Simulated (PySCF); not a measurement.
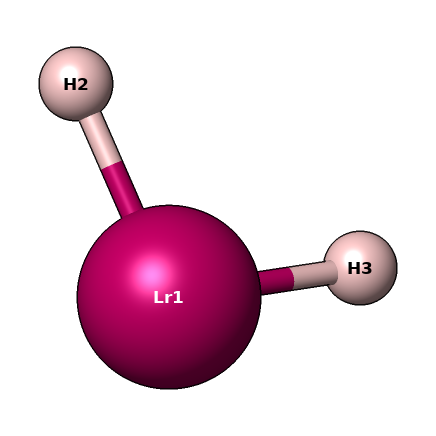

Every bond is drawn as one stick. Charge +1, singlet. The computed structure is the end point of a PBE0/RSC97/def2-TZVP with core potentials optimisation. Level of theory: PBE0/RSC97/def2-TZVP, core potentials on Lr (PySCF 2.14.0).

List the Mayer bond orders of Lr1–H2 (one bond of each equivalent set).

| bond | Mayer order | length (Å) |
| --- | --- | --- |
| Lr1–H2 | 0.98 | 1.863 |

The search tried a few shapes and spins; others may lie lower.

The PySCF run behind this (3 atoms in its input) took 20 s on 4 threads (processor not recorded).
